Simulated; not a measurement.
Run report: CO$_{2}$, single-point calculation

The run: single-point calculation of CO$_{2}$ (Fm-3m, 3 atoms in the cell). Method and program: DFT PBE, scalar-relativistic, plane waves, PAW, no spin polarisation.

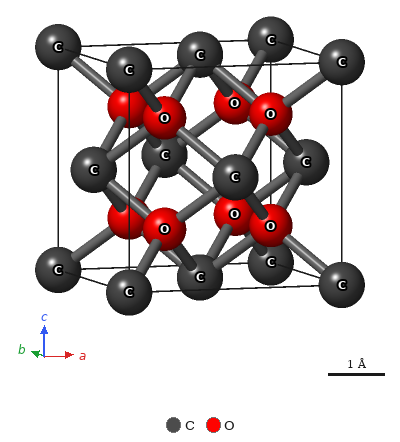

Figure 1. The structure (ball-and-stick view of the cell 4 times as large as that of the calculation, set on its symmetry axes, seen slightly off an axis).

## The input
```yaml
crystal:
  lattice:
    - [0.0, 2.0218806427, 2.0218806427]
    - [2.0218806427, 0.0, 2.0218806427]
    - [2.0218806427, 2.0218806427, 0.0]
  atoms:
    - { symbol: C, position: [0.0, 0.0, 0.0] }
    - { symbol: O, position: [0.25, 0.25, 0.25] }
    - { symbol: O, position: [0.75, 0.75, 0.75] }
basis:
  ecutwfc: 420
kpoints:
  mp_grid: { grid: [8, 8, 8] }
hamiltonian:
  xc: pbe
scf:
  occupations: { method: gaussian, width: 0.05 }
output:
  forces: true
  stress: true
  eigenvalues: true
```

Hardware: 1 thread of an Arm (aarch64) CPU, shared host.

Run as:
```bash
dft run input.yaml --threads 1 --pin off --max-ram 1228MiB --backend cpu --events-out ev --progress --plain --runs-dir out
```

## Log
```
Engine: dft, aarch64-unknown-linux-gnu
Pseudopotentials: kind: paw
Pseudopotential: C, paw, valence charge 4, recommended cutoff 420 eV (normal), C.paw
Pseudopotential: O, paw, valence charge 6, recommended cutoff 420 eV (normal), O.paw
Functional definition: PBE
  parameter kappa = 0.804
  parameter beta = 0.06672455060314922
  exchange = pbe_x(kappa = kappa, mu = beta*pi^2/3)
  correlation = pbe_c(beta = beta)
Crystal: 3 atoms, lattice volume = 16.531 Å³
Basis set: ecut = 420 eV, 331 PW (Γ), exchange–correlation on 40×40×40 points (8 copies of the dense FFT grid, shifted against one another)
Bands: 12, of which v1, the nominal top of the filled ones, is band 8 counted from 1 (7 counted from 0)
Symmetry: 48 space group operations
Space group: Fm-3m (ITA 225), of the structure as read, at distance tolerance 2.5e-5 Å
k-points: 29 of 512
Non-local potential: C, projectors of the file, l = 0: 2, l = 1: 2, l = 2: 1
Non-local potential: O, projectors of the file, l = 0: 2, l = 1: 2, l = 2: 1
PAW form: soft (Blöchl's): semilocal exchange-correlation on the pseudo side does not see the compensation charge
PAW one-centre angular grid: C, 110 points (default); XC on 64 Gauss nodes
PAW one-centre angular grid: O, 110 points (default); XC on 64 Gauss nodes
Initial density: superposition of atomic densities (neutral atoms: chi_scale 0, normalization atom), corrected by the library's trained network
Initial wavefunctions: pseudopotential atomic-orbital guess
Functional: x = pbe(κ = 0.804, μ = 0.2195149727645171), c = pbe(β = 0.06672455060314922)
SCF iter   1: F=—  HF=-1372.303844 eV  |F-HF|=—  |Δ(HF+E_count)|=         —  Δρ=4.15e-2  dr2=2.42e-1  ethr=1.77e-3  ⟨swp⟩=4.9  Hψ=1768  notcnv=0
preconditioner: auto → none  [metal: Δε(μ)=0.016 eV  Ē_g=14.690 eV  σ=0.050 eV  W_gap=0.17  n_scr=8 (ndim 8)  ℏωp=36.5 eV  f_vac=0.002  D(μ)=1.29/eV (n_scr^D=14)  sad-step TF]
SCF iter   2: F=—  HF=-1372.275763 eV  |F-HF|=—  |Δ(HF+E_count)|=   2.81e-2  Δρ=2.32e-2  dr2=7.96e-2  ethr=1.51e-3  ⟨swp⟩=1.2  Hψ=590  notcnv=0
SCF iter   3: F=—  HF=-1372.263448 eV  |F-HF|=—  |Δ(HF+E_count)|=   1.23e-2  Δρ=3.16e-3  dr2=9.21e-4  ethr=4.97e-4  ⟨swp⟩=2.0  Hψ=465  notcnv=0  defer=1
SCF iter   4: F=—  HF=-1372.263236 eV  |F-HF|=—  |Δ(HF+E_count)|=   2.13e-4  Δρ=7.00e-4  dr2=4.94e-5  ethr=5.75e-6  ⟨swp⟩=2.3  Hψ=540  notcnv=0  defer=1
SCF iter   5: F=—  HF=-1372.263173 eV  |F-HF|=—  |Δ(HF+E_count)|=   6.24e-5  Δρ=2.56e-4  dr2=7.26e-6  ethr=3.08e-7  ⟨swp⟩=1.8  Hψ=470  notcnv=0  defer=1
SCF iter   6: F=—  HF=-1372.263172 eV  |F-HF|=—  |Δ(HF+E_count)|=   1.24e-6  Δρ=3.74e-5  dr2=1.73e-7  ethr=4.54e-8  ⟨swp⟩=2.1  Hψ=514  notcnv=0  defer=1
SCF iter   7: F=-1372.263172 eV  HF=-1372.263172 eV  |F-HF|=4.36e-9  |Δ(HF+E_count)|=   2.02e-8  Δρ=7.18e-6  dr2=5.71e-9  ethr=6.25e-10  ⟨swp⟩=4.2  Hψ=1084  notcnv=0
SCF 1 converged in 7 iterations: F = -1372.263172 eV  dr2 = 5.71e-9
  greatest PAW one-centre occupation: 0.902 electrons in one spin orbital (limit 2), on the O atom at site 2 (counted from 0), in its partial waves of l = 0
SCF converged after 7 iterations
Free energy (F): -1372.263172 eV
Harris-Foulkes:  -1372.263172 eV  (|F-HF|=4.36e-9)
Internal energy: -1372.258623 eV  (E = F + TS)
E sigma→0 (E₀):  -1372.260898 eV
Entropy (-TS):   -0.004549 eV (-1.516 meV/atom)
Fermi energy:    14.075812 eV
--- Per-component energies (eV) ---
  E_band       = 60.548812
  E_kinetic    = 443.272189
  E_local      = -489.028109  (includes V_loc(G=0)·N_el)
  E_nonlocal   = 124.929789
  E_hartree    = 152.764148
  E_xc         = -195.940733
  E_vxc        = -248.753830  (∫ρ·V_xc dr)
  E_paw        = -413.126460  (= ΣΔE_a)
  E_vpaw       = -75.402562  (= ΣTr[D̂ρ^β])
  E_aug_tail   = 0.004766  (compensation charges beyond the density's cutoff)
  E_ewald      = -995.134214
  E_smearing   = -0.004549  (= −TS)
  E_closure    = -0.000000  (closes the sum)
  Σ components = -1372.263172   (vs F -1372.263172, Δ=0.00e0)
--- Forces (eV/Å), atoms counted from 1 ---
  atom   1  C     -0.00000000     0.00000000    -0.00000000
  atom   2  O     -0.00000000     0.00000000    -0.00000000
  atom   3  O      0.00000000     0.00000000    -0.00000000
  max |Σ_I F_I| component: 4.63e-17 eV/Å
--- Stress (GPa, compression-positive) ---
      108.173293       0.000000       0.000000
       -0.000000     108.173293      -0.000000
       -0.000000       0.000000     108.173293
  P = ⅓ Tr σ = 108.1733 GPa (1081.733 kbar)
--- Band table (eV; the first three rows and the last of 29) ---
  k-point 0: bands = ["-12.9071", "-1.4068", "7.4785", "7.4785", "7.4785", "9.6161", "9.6161", "9.6161", "12.3474", "16.5739", "16.5739", "16.5739"]
  k-point 1: bands = ["-12.5951", "-1.9585", "6.3267", "7.1664", "7.1664", "9.4391", "9.7179", "9.7179", "13.9250", "16.8433", "16.8433", "16.8692"]
  k-point 2: bands = ["-11.6704", "-3.5762", "4.9895", "6.6498", "6.6498", "9.0354", "9.6334", "9.6334", "15.7839", "17.7141", "17.7141", "18.3672"]
  k-point 28: bands = ["-6.9285", "-6.9285", "-1.5642", "1.6982", "7.8819", "7.8819", "14.1422", "14.3818", "15.2492", "18.8442", "20.2149", "20.2149"]
```

## Results in brief

- outcome: converged
- space group (tolerance 0.01 Å): Fm-3m (225)
- electrons treated: 16
- free energy: −1372.2632 eV
- Fermi energy: 14.076 eV
- gap on the k-point mesh: none (metallic)
- pressure: 108.17 GPa
- largest force (length of the vector): under 0.001 eV/Å
- wall time: 1.5 s
- peak memory: 0.24 GiB

The cell is under a pressure of 108 GPa at this level, so it is not at its equilibrium volume.
